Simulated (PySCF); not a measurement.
**C4H7BrN2Si: density, localisation and related maps**

Input

```
{"job": {"kind": "uv", "xc": "PBE0", "basis": "def2-SVPD", "nstates": 8, "ntriplets": 3}, "charge": 0, "multiplicity": 1}
C     -1.367793    -1.285505     0.460878
C     -0.873311     0.060700     0.082247
C     -1.558172     1.222967    -0.118949
N     -0.698681     2.229584    -0.457244
C      0.467561     1.671311    -0.455136
Br     2.057558     2.554080    -0.846023
N      0.462782     0.346173    -0.137150
Si     1.912841    -0.652025    -0.060414
H     -2.447866    -1.248202     0.574305
H     -0.926282    -1.610597     1.402458
H     -1.119529    -2.019758    -0.304914
H     -2.609675     1.412922    -0.045525
H      2.762909    -0.067358     0.971060
H      1.430650    -1.977668     0.307018
H      2.502594    -0.628635    -1.394523
```

Command:

```sh
OMP_NUM_THREADS=1 python probes_run.py task.json out
```

Geometry: GFN2-xTB.

These are results of PBE0/def2-SVPD, SCF density, gas phase (PySCF), not measurements.

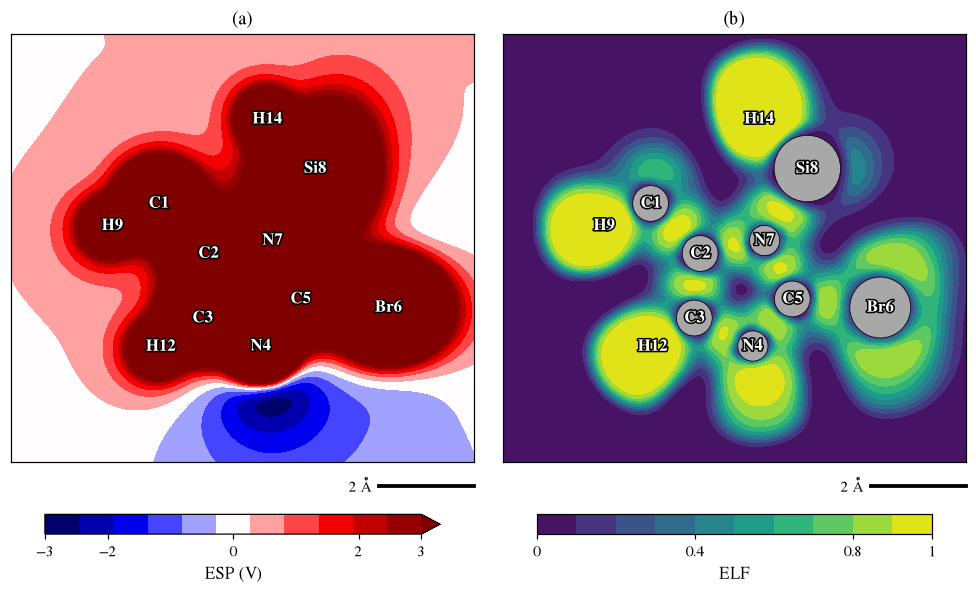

Figure 1. (a) electrostatic potential; (b) ELF on the plane of atoms C5, N7 and Si8. Grey discs cover the atomic cores in the ELF map.

### What do the fields say about this system?

- The plane passes through C, N, Br, Si and H nuclei.
- C–N (1.29 Å): the ELF peaks at about 0.90 between the atoms, as expected for localised, covalent bonding.
- C–C (1.36 Å): the ELF peaks at about 0.95 between the atoms (a covalent bond).
- Si–N (1.76 Å): the ELF peaks at about 0.95 between the atoms: a polar covalent bond.
- C–Br (1.86 Å): the ELF peaks at about 0.90 between the atoms; localised, covalent bonding.
- C–H (1.07 Å): the ELF climbs to about 1 towards the hydrogen, as it does in any bond to H; a covalent bond by its length.
- The ELF also peaks beside N4 and Br6, away from the bonds: lone-pair regions.
- In this plane, outside the dense part of the molecule, the potential is most negative (−2.7 V) near N4.

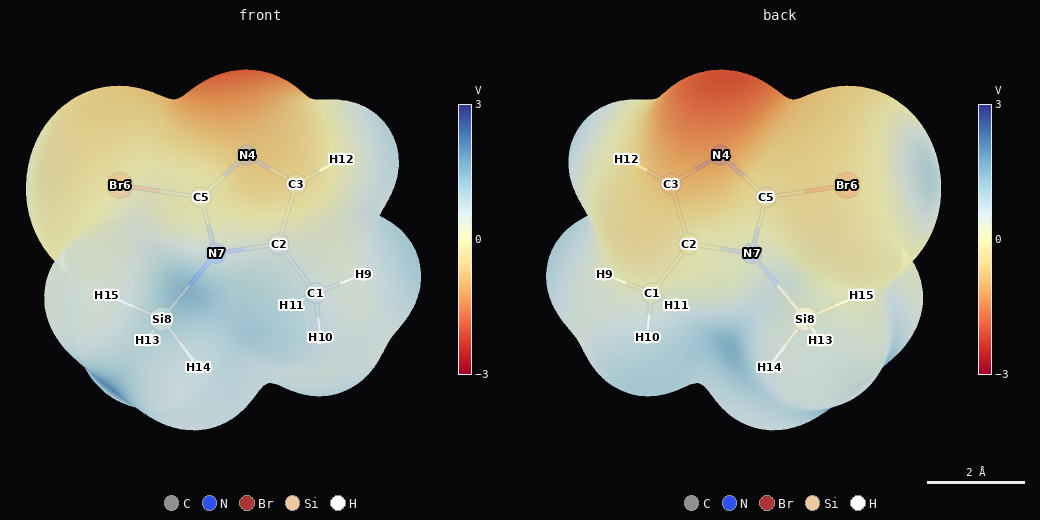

Figure 2. The electrostatic potential painted on the density surface at 0.002 e/bohr³, seen from the front and from behind; red is negative and blue positive.

### Where is the surface potential most negative and most positive?

The most negative region (about −2.0 V) lies over N4, the most positive (about +1.9 V) over Si8. Br6 shows a σ-hole: about +1.0 V at the tip opposite its bond, against about −0.3 V on its flanks. N4 is a likely acceptor of a hydrogen bond.

### How polar is the molecule by this calculation?

Its dipole moment is 3.95 D.

Time and hardware: the TDDFT PBE0/def2-SVPD run behind this (15 atoms in its input) took 83 s of wall time on one thread of Arm Neoverse V1, with a peak memory of 0.99 GiB. The host was shared with other jobs, which can slow a run.
